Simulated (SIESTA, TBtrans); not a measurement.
# 13 atomic layers of GaAs(001), As-terminated, between Fe(100) leads (relaxed at zero bias, lead layers held): electron transport, part 3 of 4

A study of how the conductance of 13 atomic layers of GaAs(001), As-terminated, between Fe(100) leads (relaxed at zero bias, lead layers held) changes with the level of theory. The current runs along the third cell vector; the first and last atoms are layers of the leads.

SIESTA 5.4.2 and TBtrans 5.4.2; PBE, numerical atomic orbitals (DZP), PseudoDojo norm-conserving files converted to PSML; other levels are named step by step (the session's first sound run).

So far. Step 3 (Bulk run of the lead): SIESTA lists orbital radii in bohr. The longest on the lead's atoms, 6.58 bohr, is 3.48 Å, so two such orbitals overlap up to 6.96 Å; the nearest atoms of layers two apart are 10.11 Å apart. The projectors of the pseudopotentials let the Hamiltonian reach a little farther than the overlap. Step 4 (The junction at zero bias, case PBE, DZP, periodic): This run is periodic; the leads' self-energies come in only at the next step.

## Step 5: T(E) at 0 V, case PBE, DZP, periodic

This step: PBE, numerical atomic orbitals (DZP), PseudoDojo norm-conserving files converted to PSML; Hamiltonian of the periodic cell between leads' self-energies (TBtrans 5.4.2).

With the Hamiltonian fixed, the transmission follows on an energy grid along the real axis; no further self-consistency is needed.

Input file TBT.fdf:

```
TS.Voltage 0 eV
TBT.HS DEV.TSHS
%block TBT.k
  8 0 0 0.0
  0 8 0 0.0
  0 0 1 0.0
%endblock TBT.k
%block TBT.Contour.line
  from -1.02 eV to 1.02 eV
  delta 0.04 eV
  method mid-rule
%endblock TBT.Contour.line
TBT.T.Bulk true
TBT.DOS.Gf true
TBT.T.Eig 3
TBT.Elecs.Eta 0.0001 eV
%include DEV.fdf
```

Command:

```sh
$ OMP_NUM_THREADS=1 mpirun -n 8 tbtrans TBT.fdf > periodic.tbt0.out
```

The log of the run:

```text
[set-up: chosen lines alone; mixer, timer, moment and ruler lines and repeats of a warning are left out throughout]
                           *  WELCOME TO TBtrans  *
reinit: Reading from file TBT.fdf
reinit: System Label: DEV
tbt: Number of transport k-points = 34
tbt: Electronic temperature (reference)             =  300.0000 K
tbt: No applied bias
tbt:           >> Electrodes <<
tbt: >> Left
tbt:   Chemical shift                               =    0.000000 eV
tbt:   Electronic temperature                       =  300.000000 K
tbt:   Electrode self-energy imaginary Eta          =  0.1000E-03 eV
tbt: >> Right
tbt:   Chemical shift                               =    0.000000 eV
tbt:   Electronic temperature                       =  300.000000 K
tbt:   Electrode self-energy imaginary Eta          =  0.1000E-03 eV
ts:              >> TBtrans contour <<
 Left principal cell is perfect!
 Right principal cell is perfect!
Region (23): [A]-device
  [ 13 -- 35 ]
  [ 1 -- 12 ]
  [ 13 -- 18 ]
  [ 36 -- 47 ]
  [ 28 -- 35 ]
Region (4): [TRI] device region
tbt: [memory] sum of electrode and sparse: 23.582 MB
tbt: Estimated file size of DEV.TBT_UP.nc: 5.871 MB
[...]
Currents (ensure entire Fermi function window):
Left -> Right, V [V] / I [A]:  0.00000     V /  0.00000     A
Left -> Right, V [V] / P [W]:  0.00000     V /  0.00000     W
[...]
tbt: Estimated file size of DEV.TBT_DN.nc: 5.871 MB
[...]
Currents (ensure entire Fermi function window):
Left -> Right, V [V] / I [A]:  0.00000     V /  0.00000     A
Left -> Right, V [V] / P [W]:  0.00000     V /  0.00000     W
```

Wall time 8.1 min (8 MPI ranks of Arm Neoverse V2, shared host); peak memory 0.69 GiB.

This step gave:

- transmission of spin up: 0.03600
- transmission of spin down: 0.02358
- open channels, spin up: 4.151
- open channels, spin down: 1.904
- conductance: 0.03703 G₀
- conductance per area: 1.79e13 S/m²

Each spin. Transmission against energy, zero at the Fermi level:

| energy (eV) | up | down |
| --- | --- | --- |
| -1.000 | 0.0551 | 0.0332 |
| -0.920 | 0.0497 | 0.0156 |
| -0.800 | 0.0323 | 0.00191 |
| -0.720 | 0.0322 | 0.00132 |
| -0.600 | 0.0276 | 0.00298 |
| -0.520 | 0.0293 | 0.00336 |
| -0.400 | 0.0340 | 0.00297 |
| -0.320 | 0.0279 | 0.00318 |
| -0.200 | 0.0277 | 0.00926 |
| -0.120 | 0.0284 | 0.0617 |
| 0.000 | 0.0360 | 0.0236 |
| 0.120 | 0.0490 | 0.0212 |
| 0.200 | 0.0513 | 0.0686 |
| 0.320 | 0.0732 | 0.0164 |
| 0.400 | 0.0903 | 0.00974 |
| 0.480 | 0.106 | 0.0117 |
| 0.600 | 0.136 | 0.0375 |
| 0.720 | 0.171 | 0.0199 |
| 0.800 | 0.194 | 0.0651 |
| 0.880 | 0.213 | 0.0848 |
| 1.000 | 0.252 | 0.0685 |

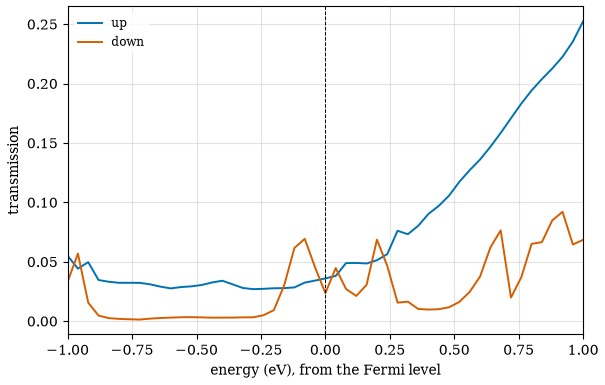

Transmission against energy.

At the mean Fermi level; k in fractions of b1, b2. Transmission by k, spin up:

| k1 | k2 | weight | t |
| --- | --- | --- | --- |
| -0.375 | 0 | 0.03125 | 0.1444 |
| -0.25 | 0 | 0.03125 | 0.08566 |
| -0.125 | 0 | 0.03125 | 0.002644 |
| 0 | 0 | 0.01562 | 0.9438 |
| 0.5 | 0 | 0.01562 | 0.128 |
| -0.375 | 0.125 | 0.03125 | 0.003032 |
| -0.25 | 0.125 | 0.03125 | 0.003647 |
| -0.125 | 0.125 | 0.03125 | 0.02998 |
| 0 | 0.125 | 0.03125 | 0.002559 |
| 0.125 | 0.125 | 0.03125 | 0.02998 |
| 0.25 | 0.125 | 0.03125 | 0.003647 |
| 0.375 | 0.125 | 0.03125 | 0.003032 |
| 0.5 | 0.125 | 0.03125 | 0.001297 |
| -0.375 | 0.25 | 0.03125 | 1.11e-4 |
| -0.25 | 0.25 | 0.03125 | 6.70e-4 |
| -0.125 | 0.25 | 0.03125 | 0.003551 |
| 0 | 0.25 | 0.03125 | 0.08067 |
| 0.125 | 0.25 | 0.03125 | 0.003551 |
| 0.25 | 0.25 | 0.03125 | 6.70e-4 |
| 0.375 | 0.25 | 0.03125 | 1.11e-4 |
| 0.5 | 0.25 | 0.03125 | 5.95e-5 |
| -0.375 | 0.375 | 0.03125 | 9.58e-5 |
| -0.25 | 0.375 | 0.03125 | 1.15e-4 |
| -0.125 | 0.375 | 0.03125 | 0.003087 |
| 0 | 0.375 | 0.03125 | 0.1429 |
| 0.125 | 0.375 | 0.03125 | 0.003087 |
| 0.25 | 0.375 | 0.03125 | 1.15e-4 |
| 0.375 | 0.375 | 0.03125 | 9.58e-5 |
| 0.5 | 0.375 | 0.03125 | 5.27e-5 |
| -0.375 | 0.5 | 0.03125 | 5.72e-5 |
| -0.25 | 0.5 | 0.03125 | 6.12e-5 |
| -0.125 | 0.5 | 0.03125 | 0.001326 |
| 0 | 0.5 | 0.01562 | 0.1314 |
| 0.5 | 0.5 | 0.01562 | 8.68e-6 |

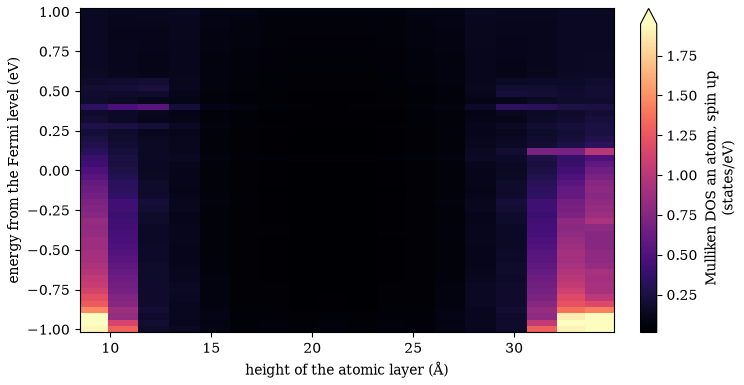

Mulliken DOS an atom, spin up over height of the atomic layer and energy from the Fermi level.

At the mean Fermi level; k in fractions of b1, b2. Transmission by k, spin down:

| k1 | k2 | weight | t |
| --- | --- | --- | --- |
| -0.375 | 0 | 0.03125 | 0.09289 |
| -0.25 | 0 | 0.03125 | 0.01107 |
| -0.125 | 0 | 0.03125 | 0.05064 |
| 0 | 0 | 0.01562 | 0.003845 |
| 0.5 | 0 | 0.01562 | 0.04377 |
| -0.375 | 0.125 | 0.03125 | 0.01231 |
| -0.25 | 0.125 | 0.03125 | 1.42e-4 |
| -0.125 | 0.125 | 0.03125 | 1.27e-6 |
| 0 | 0.125 | 0.03125 | 0.04247 |
| 0.125 | 0.125 | 0.03125 | 1.27e-6 |
| 0.25 | 0.125 | 0.03125 | 1.42e-4 |
| 0.375 | 0.125 | 0.03125 | 0.01231 |
| 0.5 | 0.125 | 0.03125 | 2.60e-4 |
| -0.375 | 0.25 | 0.03125 | 2.03e-5 |
| -0.25 | 0.25 | 0.03125 | 0.003198 |
| -0.125 | 0.25 | 0.03125 | 2.14e-4 |
| 0 | 0.25 | 0.03125 | 0.01111 |
| 0.125 | 0.25 | 0.03125 | 2.14e-4 |
| 0.25 | 0.25 | 0.03125 | 0.003198 |
| 0.375 | 0.25 | 0.03125 | 2.03e-5 |
| 0.5 | 0.25 | 0.03125 | 0.00113 |
| -0.375 | 0.375 | 0.03125 | 0.1753 |
| -0.25 | 0.375 | 0.03125 | 2.48e-5 |
| -0.125 | 0.375 | 0.03125 | 0.01598 |
| 0 | 0.375 | 0.03125 | 0.08935 |
| 0.125 | 0.375 | 0.03125 | 0.01598 |
| 0.25 | 0.375 | 0.03125 | 2.48e-5 |
| 0.375 | 0.375 | 0.03125 | 0.1753 |
| 0.5 | 0.375 | 0.03125 | 9.25e-4 |
| -0.375 | 0.5 | 0.03125 | 9.68e-4 |
| -0.25 | 0.5 | 0.03125 | 6.35e-4 |
| -0.125 | 0.5 | 0.03125 | 2.16e-4 |
| 0 | 0.5 | 0.01562 | 0.02886 |
| 0.5 | 0.5 | 0.01562 | 0.001002 |

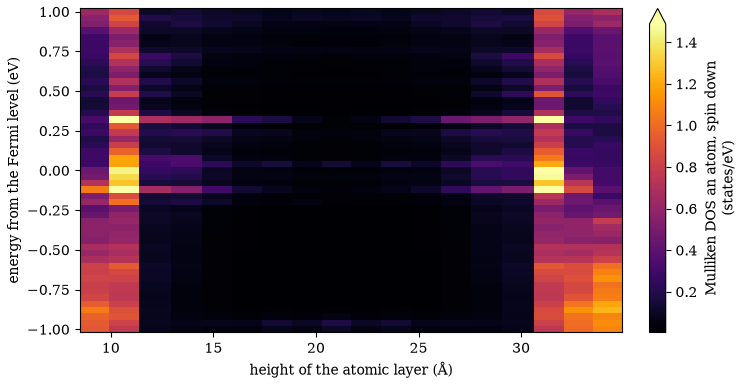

Mulliken DOS an atom, spin down over height of the atomic layer and energy from the Fermi level.

Each spin. The open channels of the lead by energy, zero at the Fermi level:

| energy (eV) | up | down |
| --- | --- | --- |
| -1.000 | 5.86 | 4.54 |
| -0.920 | 5.67 | 4.90 |
| -0.800 | 5.20 | 5.10 |
| -0.720 | 4.96 | 5.23 |
| -0.600 | 4.90 | 5.10 |
| -0.520 | 4.71 | 3.98 |
| -0.400 | 4.28 | 3.73 |
| -0.320 | 4.28 | 3.04 |
| -0.200 | 4.46 | 2.40 |
| -0.120 | 4.34 | 2.03 |
| 0.000 | 4.15 | 1.90 |
| 0.120 | 3.17 | 1.78 |
| 0.200 | 2.48 | 1.47 |
| 0.320 | 2.24 | 1.47 |
| 0.400 | 1.95 | 1.65 |
| 0.480 | 2.05 | 1.78 |
| 0.600 | 2.17 | 2.31 |
| 0.720 | 2.17 | 2.31 |
| 0.800 | 2.17 | 2.56 |
| 0.880 | 2.17 | 2.81 |
| 1.000 | 2.17 | 3.99 |

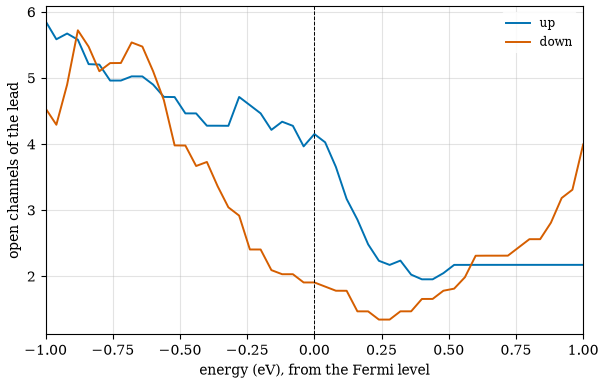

Open channels of the lead against energy.

The density of states has structure finer than the step of the table below, so its rows give means over 0.1 eV, whole bins alone (the curve runs from -1 to 1 eV). Peaks (eV: height): up 0.12: 6.65, 0.40: 4.94; down -0.88: 10.7, -0.12: 18.9, 0.32: 14.3.

Each spin; device region. The density of states by energy, zero at the Fermi level; means over each step; values in states/eV:

| energy (eV) | up | down |
| --- | --- | --- |
| -0.9 | 14.7 | 10.4 |
| -0.8 | 10.7 | 9.22 |
| -0.7 | 9.39 | 9.06 |
| -0.6 | 8.50 | 8.91 |
| -0.5 | 7.89 | 7.16 |
| -0.4 | 7.47 | 6.31 |
| -0.3 | 7.30 | 5.95 |
| -0.2 | 6.80 | 6.92 |
| -0.1 | 5.94 | 12.5 |
| 0.0 | 4.92 | 9.42 |
| 0.1 | 5.07 | 7.10 |
| 0.2 | 3.18 | 5.52 |
| 0.3 | 2.82 | 8.47 |
| 0.4 | 3.44 | 4.28 |
| 0.5 | 2.80 | 4.57 |
| 0.6 | 2.37 | 4.39 |
| 0.7 | 2.21 | 5.68 |
| 0.8 | 2.24 | 5.09 |
| 0.9 | 2.32 | 6.79 |

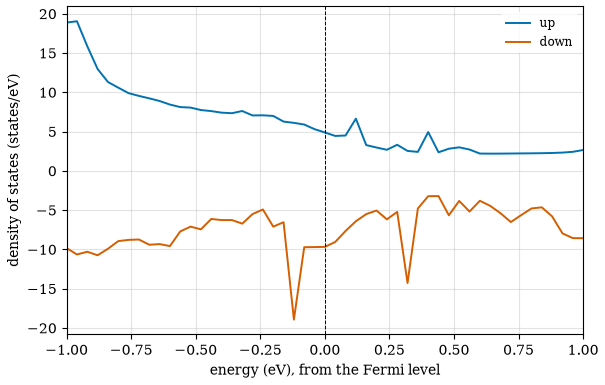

Density of states, plotted against energy. Down spins are drawn negative.

The eigenchannel transmission by energy, zero at the Fermi level:

| energy (eV) | channel 1 up | channel 2 up | channel 3 up | channel 1 down | channel 2 down |
| --- | --- | --- | --- | --- | --- |
| -1.000 | 0.0252 | 0.0185 | 0.0114 | 0.0290 | 0.00419 |
| -0.800 | 0.0272 | 0.00382 | 0.00125 | 0.00153 | 3.8e-4 |
| -0.600 | 0.0244 | 0.00285 | 3.1e-4 | 0.00288 | 9.7e-5 |
| -0.400 | 0.0312 | 0.00266 | 1.5e-4 | 0.00293 | 4.0e-5 |
| -0.200 | 0.0252 | 0.00236 | 9.0e-5 | 0.00901 | 2.6e-4 |
| 0.000 | 0.0328 | 0.00312 | 4.9e-5 | 0.0230 | 6.1e-4 |
| 0.200 | 0.0455 | 0.00575 | 2.6e-5 | 0.0685 | 8.3e-5 |
| 0.400 | 0.0782 | 0.0121 | 3.7e-8 | 0.00970 | 3.7e-5 |
| 0.600 | 0.107 | 0.0287 | 4.3e-6 | 0.0374 | 8.4e-5 |
| 0.800 | 0.139 | 0.0554 | 1.1e-5 | 0.0649 | 1.6e-4 |
| 1.000 | 0.179 | 0.0730 | 1.6e-5 | 0.0667 | 0.00173 |

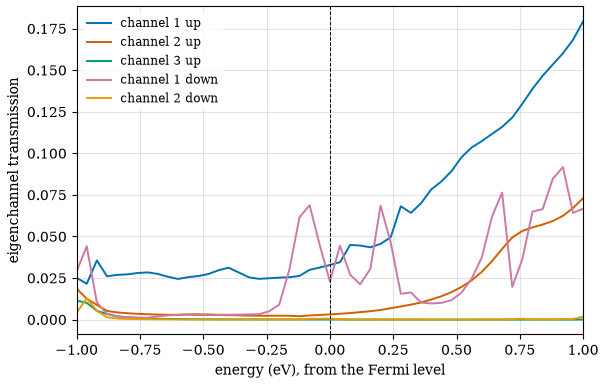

Eigenchannel transmission, plotted against energy.

The conductance is 0.0370 G0. That is a thermal mean; T at the Fermi level itself gives 0.0298 G0, and T(E) is not smooth near it. The largest eigenchannels at the Fermi level pass 0.033, 0.023, 0.0031 and 6.1e-4 (means over the transverse mesh). By hand: With G0 = 2e²/h = 77.48 µS, G = 0.0370 × 77.48 µS = 2.87 µS, a resistance of 349 kΩ a cell. Per area that is a resistance of 0.0558 Ω µm². The largest transmission for spin up lies at normal incidence, 0.94. The largest transmission for spin down lies at k = (-0.38, 0.38), 0.18.

## Step 6: The junction at zero bias, case basis SZP

This step: PBE, numerical atomic orbitals (SZP), PseudoDojo norm-conserving files converted to PSML; periodic run of the junction (SIESTA 5.4.2).

Changed here: basis SZP. A smaller basis is cheaper as a rule and a larger one more complete; the conductance shows what that is worth. The electrode was run again at this level first.

Input file DEV.fdf:

```
SystemLabel DEV
NumberOfAtoms 47
NumberOfSpecies 3
%block ChemicalSpeciesLabel
  1 26 Fe
  2 33 As
  3 31 Ga
%endblock ChemicalSpeciesLabel
LatticeConstant 1.0 Ang
%block LatticeVectors
  4.002224 0.000000 0.000000
  0.000000 4.002224 0.000000
  0.000000 0.000000 43.421556
%endblock LatticeVectors
AtomicCoordinatesFormat Ang
%block AtomicCoordinatesAndAtomicSpecies
  0.000000 0.000000 0.707500 1
  2.001112 2.001112 0.707500 1
  2.001112 0.000000 2.122500 1
  0.000000 2.001112 2.122500 1
  0.000000 0.000000 3.537500 1
  2.001112 2.001112 3.537500 1
  2.001112 0.000000 4.952500 1
  0.000000 2.001112 4.952500 1
  0.000000 0.000000 6.367500 1
  2.001112 2.001112 6.367500 1
  2.001112 0.000000 7.782500 1
  0.000000 2.001112 7.782500 1
  -0.000000 -0.000000 9.189261 1
  2.001112 2.001112 9.194773 1
  2.001112 0.000000 10.589354 1
  -0.000000 2.001111 10.653809 1
  0.000004 -0.000005 12.098840 2
  2.001111 -0.000001 13.737310 3
  2.001115 2.001111 15.175326 2
  0.000001 2.001111 16.652230 3
  0.000001 0.000000 18.096942 2
  2.001112 0.000002 19.552652 3
  2.001114 2.001113 21.002718 2
  0.000002 2.001112 22.453873 3
  0.000000 0.000000 23.909711 2
  2.001112 0.000001 25.354535 3
  2.001111 2.001113 26.833711 2
  -0.000001 2.001112 28.269334 3
  0.000024 -0.000007 29.907695 2
  2.001120 -0.000000 31.360481 1
  0.000003 2.001111 31.414796 1
  0.000003 0.000002 32.821342 1
  2.001112 2.001113 32.816036 1
  2.001113 0.000001 34.227278 1
  0.000001 2.001114 34.232411 1
  0.000000 0.000000 35.639056 1
  2.001112 2.001112 35.639056 1
  2.001112 0.000000 37.054056 1
  0.000000 2.001112 37.054056 1
  0.000000 0.000000 38.469056 1
  2.001112 2.001112 38.469056 1
  2.001112 0.000000 39.884056 1
  0.000000 2.001112 39.884056 1
  0.000000 0.000000 41.299056 1
  2.001112 2.001112 41.299056 1
  2.001112 0.000000 42.714056 1
  0.000000 2.001112 42.714056 1
%endblock AtomicCoordinatesAndAtomicSpecies
%block DM.InitSpin
  1 2.50
  2 2.50
  3 2.50
  4 2.50
  5 2.50
  6 2.50
  7 2.50
  8 2.50
  9 2.50
  10 2.50
  11 2.50
  12 2.50
  13 2.50
  14 2.50
  15 2.50
  16 2.50
  30 2.50
  31 2.50
  32 2.50
  33 2.50
  34 2.50
  35 2.50
  36 2.50
  37 2.50
  38 2.50
  39 2.50
  40 2.50
  41 2.50
  42 2.50
  43 2.50
  44 2.50
  45 2.50
  46 2.50
  47 2.50
%endblock DM.InitSpin
XC.Functional GGA
XC.Authors PBE
PAO.BasisSize SZP
PAO.EnergyShift 0.01 Ry
PAO.SplitNorm 0.15
Mesh.Cutoff 300 Ry
ElectronicTemperature 300 K
Spin polarized
MaxSCFIterations 200
SCF.MustConverge true
SCF.DM.Tolerance 0.0001
SCF.H.Tolerance 0.001 eV
SCF.Mixer.Method Pulay
SCF.Mixer.Weight 0.05
SCF.Mixer.History 10
WriteMullikenPop 1
%block kgrid.MonkhorstPack
  6 0 0 0.0
  0 6 0 0.0
  0 0 2 0.0
%endblock kgrid.MonkhorstPack
%block TS.Elecs
  Left
  Right
%endblock TS.Elecs
%block TS.Elec.Left
  HS ELEC.TSHS
  DM-init bulk
  chemical-potential Left
  semi-inf-direction -A3
  electrode-position 1
  bulk true
  Eta 0.0001 eV
  Out-of-core true
  tbt.Out-of-core false
%endblock TS.Elec.Left
%block TS.Elec.Right
  HS ELEC.TSHS
  DM-init bulk
  chemical-potential Right
  semi-inf-direction +A3
  electrode-position end -1
  bulk true
  Eta 0.0001 eV
  Out-of-core true
  tbt.Out-of-core false
%endblock TS.Elec.Right
%block TS.ChemPots
  Left
  Right
%endblock TS.ChemPots
%block TS.ChemPot.Left
  mu V/2
  contour.eq
    begin
      C-Left
      T-Left
    end
%endblock TS.ChemPot.Left
%block TS.Contour.C-Left
  part circle
  from -110.0 eV + V/2 to -10 kT + V/2
  points 40
  method g-legendre
%endblock TS.Contour.C-Left
%block TS.Contour.T-Left
  part tail
  from prev to inf
  points 10
  method g-fermi
%endblock TS.Contour.T-Left
%block TS.ChemPot.Right
  mu -V/2
  contour.eq
    begin
      C-Right
      T-Right
    end
%endblock TS.ChemPot.Right
%block TS.Contour.C-Right
  part circle
  from -110.0 eV - V/2 to -10 kT - V/2
  points 40
  method g-legendre
%endblock TS.Contour.C-Right
%block TS.Contour.T-Right
  part tail
  from prev to inf
  points 10
  method g-fermi
%endblock TS.Contour.T-Right
TS.Elecs.Neglect.Principal true
TS.Contours.Eq.Pole 2.5 eV
%block TS.Contours.nEq
  neq
%endblock TS.Contours.nEq
%block TS.Contour.nEq.neq
  part line
  from -|V|/2 - 5 kT to |V|/2 + 5 kT
  delta 0.02 eV
  method mid-rule
%endblock TS.Contour.nEq.neq
Diag.ParallelOverK true
SaveElectrostaticPotential true
DM.UseSaveDM true
SolutionMethod diagon
TS.HS.Save true
```

Command:

```sh
$ OMP_NUM_THREADS=1 mpirun -n 8 siesta DEV.fdf > szp.scf0.out
```

The log of the run:

```text
[...]
initatomlists: Number of atoms, orbitals, and projectors:     47   624   846
siesta: k-grid: Number of k-points = 46
Attempting to read DM from file... Failed...
InitMesh: MESH = 48 x 48 x 480 = 1105920
[...]
iscf     Eharris(eV)        E_KS(eV)     FreeEng(eV)     dDmax    Ef(eV) dHmax(eV)
[...]
scf:   72  -148583.897601  -148583.897602  -148583.988541  0.000080 -3.812293  0.001382
   scf:   73  -148583.897598  -148583.897600  -148583.988541  0.000048 -3.812296  0.001042
   scf:   74  -148583.897612  -148583.897606  -148583.988542  0.000202 -3.812291  0.000712
   scf:   75  -148583.897615  -148583.897610  -148583.988543  0.000080 -3.812286  0.000534
[...]
SCF Convergence by DM+H criterion
max |DM_out - DM_in|         :     0.0000796783
max |H_out - H_in|      (eV) :     0.0005343682
SCF cycle converged after 75 iterations
siesta:         Total = -148583.897610
siesta:         Fermi =      -3.812286
Job completed
```

Elapsed: 16 min, on 8 MPI ranks; peak memory 2.7 GiB.

This step gave:

| Property | Result |
| --- | --- |
| free energy | -148583.9885 eV |
| Fermi energy | -3.812 eV |
| orbitals | 624 |

Mulliken moment by element, in μB:

| element | atoms | mean | spread (r.m.s.) | least | largest |
| --- | --- | --- | --- | --- | --- |
| Fe | 34 | 2.21 | 0.15 | 2.10 | 2.63 |
| As | 7 | -0.02 | 0.06 | -0.11 | 0.02 |
| Ga | 6 | 0.00 | 0.01 | -0.01 | 0.01 |

The atoms farthest from the mean of their element:

| atom | x, y, z (Å) | Mulliken moment (μB) |
| --- | --- | --- |
| Fe31 | 0.00, 2.00, 31.41 | 2.63 |
| Fe15 | 2.00, 0.00, 10.59 | 2.61 |
| Fe16 | 0.00, 2.00, 10.65 | 2.58 |
| Fe30 | 2.00, 0.00, 31.36 | 2.58 |
| Fe37 | 2.00, 2.00, 35.64 | 2.10 |
| Fe10 | 2.00, 2.00, 6.37 | 2.11 |
| Fe33 | 2.00, 2.00, 32.82 | 2.31 |
| Fe14 | 2.00, 2.00, 9.19 | 2.31 |

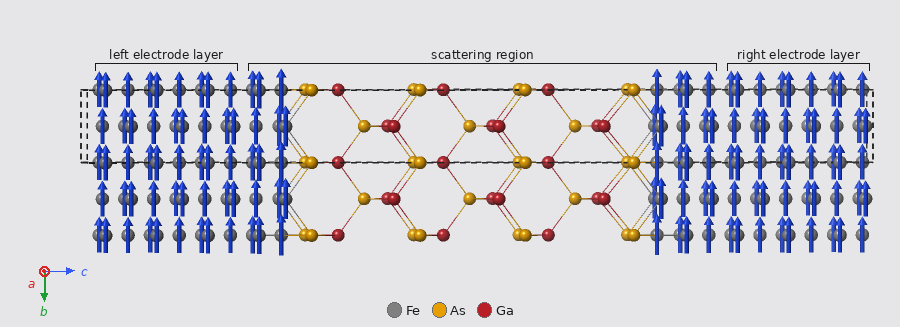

Mulliken moment as arrows, the longest 2.63 μB. Up and down stand for the sign. Arrows give size and sign along the axis of quantisation, drawn up and down the page. 1×2×1 cells are drawn. Some periodic images of atoms are drawn too.

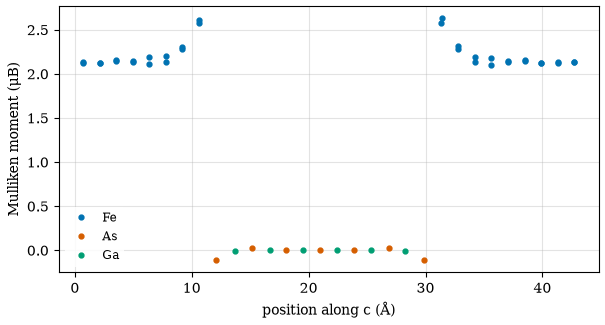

Mulliken moment along the cell.

The largest force on an atom between the electrode layers is 0.37 eV/Å.

[end of part 3 of 4]

[Logs are printed without paths, hosts, clocks, repeated set-up lines and the standing remarks that a program may print on its own settings, such as how far it seeks lower states.]

[Hosts, paths, dates, database ids (printed as entryN), source tags and the programs' standing remarks are cut or masked in the printed files.]

[The hand estimate by Mott's formula is printed only where it lies within 25 % of the full integral.]
